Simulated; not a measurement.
# F2: interaction energy of a dimer with the counterpoise correction, by script

Wanted for F2: the interaction energy of a dimer with the counterpoise correction.

Program: the Python package of the program. Level of theory: PBE0/def2-SVPD. These are calculated values, not measurements.

### 1 Starting point

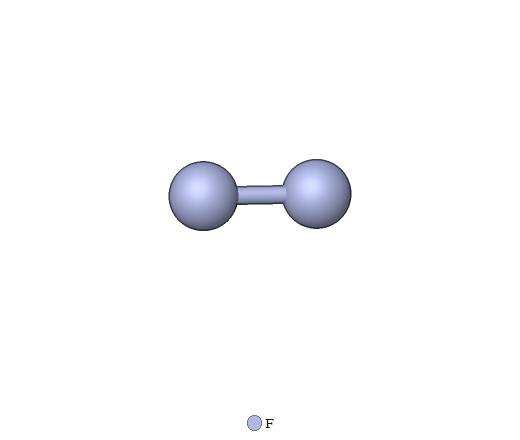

The structure that the script starts from, seen from a chosen angle (fluorine light blue).

No structure file is read: the coordinates are typed or built in the script.

### 2 Script

File dimer_f2.py:

```python
"""Interaction energy of two F2 molecules, with the counterpoise correction."""

import dft as az

BASIS_SET = "def2-SVPD"
FUNCTIONAL = "pbe0"

FIRST = [
    ("F", (0.0, 0.0, -0.615)),
    ("F", (0.0, 0.0, 0.615)),
]
SECOND = [
    ("F", (2.1919, -0.1407, 2.1166)),
    ("F", (1.4598, 0.034, 3.0895)),
]

def energy(atoms, ghosts=()):
    molecule = az.Crystal.molecule()
    for symbol, xyz in atoms:
        molecule = molecule.atom(symbol, xyz)
    calc = (
        molecule.calculation()
        .basis(gaussian=BASIS_SET)  # atom-centred Gaussian functions
        .functional(FUNCTIONAL)
    )
    deck = calc.input()
    if ghosts:
        deck = deck.set(az.key.basis.gaussian.ghost_atoms, [{"symbol": s, "position_ang": list(xyz)} for s, xyz in ghosts])
    return az.Session.from_dict(deck).plan().execute().report["free_energy_ev"]

# monomers in their own basis and in the basis of the dimer
both = energy(FIRST + SECOND)
alone = energy(FIRST) + energy(SECOND)
ghosted = energy(FIRST, SECOND) + energy(SECOND, FIRST)
print(f"dimer {both:.6f} eV")
print(f"interaction, uncorrected   {23.060548 * (both - alone):8.3f} kcal/mol")
print(f"interaction, counterpoise  {23.060548 * (both - ghosted):8.3f} kcal/mol")
print(f"basis-set superposition    {23.060548 * (alone - ghosted):8.3f} kcal/mol")
```

### 3 The calls as engine input

The engine receives this input (first run):

```yaml
crystal:
  periodic: [false, false, false]
  atoms:
    - { symbol: F, position_ang: [0.0, 0.0, -0.615] }
    - { symbol: F, position_ang: [0.0, 0.0, 0.615] }
    - { symbol: F, position_ang: [2.1919, -0.1407, 2.1166] }
    - { symbol: F, position_ang: [1.4598, 0.034, 3.0895] }
basis:
  gaussian:
    orbitals: def2-SVPD
hamiltonian:
  xc: pbe0
```

### 4 Launch

Run with:

```console
> python dimer_f2.py
```

Log:

```text
dimer -10838.191824 eV
interaction, uncorrected      0.115 kcal/mol
interaction, counterpoise     0.616 kcal/mol
basis-set superposition       0.501 kcal/mol
```

It took 4.4 s on 1 thread of Arm Neoverse V1, shared host; peak memory 0.18 GiB.

### 5 Inputs of later runs

The engine's inputs for some of the other runs:

Run 2, against run 1:

```diff
@@ -6,2 +5,0 @@
-    - { symbol: F, position_ang: [2.1919, -0.1407, 2.1166] }
-    - { symbol: F, position_ang: [1.4598, 0.034, 3.0895] }
```

Run 3, against run 1:

```diff
@@ -4,2 +3,0 @@
-    - { symbol: F, position_ang: [0.0, 0.0, -0.615] }
-    - { symbol: F, position_ang: [0.0, 0.0, 0.615] }
```

Run 5, against run 1:

```diff
@@ -4,2 +3,0 @@
-    - { symbol: F, position_ang: [0.0, 0.0, -0.615] }
-    - { symbol: F, position_ang: [0.0, 0.0, 0.615] }
@@ -10,0 +9,3 @@
+    ghost_atoms:
+      - { symbol: F, position_ang: [0.0, 0.0, -0.615] }
+      - { symbol: F, position_ang: [0.0, 0.0, 0.615] }
```

### 6 The runs side by side

From the records of these 5 runs:

```
run  system  ghost atoms  energy (eV)  SCF cycles  CPU time (s)
  1      F4      not set  -10838.1918          15           1.4
  2      F2      not set   -5419.0982          11          0.26
  3      F2      not set   -5419.0986          13          0.28
  4      F2  a list of 2   -5419.1088          11          0.95
  5      F2  a list of 2   -5419.1098          12             1
```

Totals carry meaning only in balanced differences at one level of theory.

### 7 What came out

| quantity | value |
| --- | --- |
| interaction energy, uncorrected | 0.115 kcal/mol |
| interaction energy, counterpoise | 0.616 kcal/mol |
| runs compared | 5 |

In words: The pair is unbound at this geometry and level. Uncorrected it is 0.115 kcal/mol, with the counterpoise correction 0.616 kcal/mol; the difference, 0.501 kcal/mol, is the superposition error. In this basis both values are repulsive. Notes:
- The dimer is a generated trial pose of unrelaxed monomers, not a minimum, so the figure is no binding energy, and the basis set is small.
- This level lacks the dispersion part of the attraction (electrostatics and induction are there), which can decide the sign where the interaction is weak.
- The spin state was assumed, and another may lie lower.
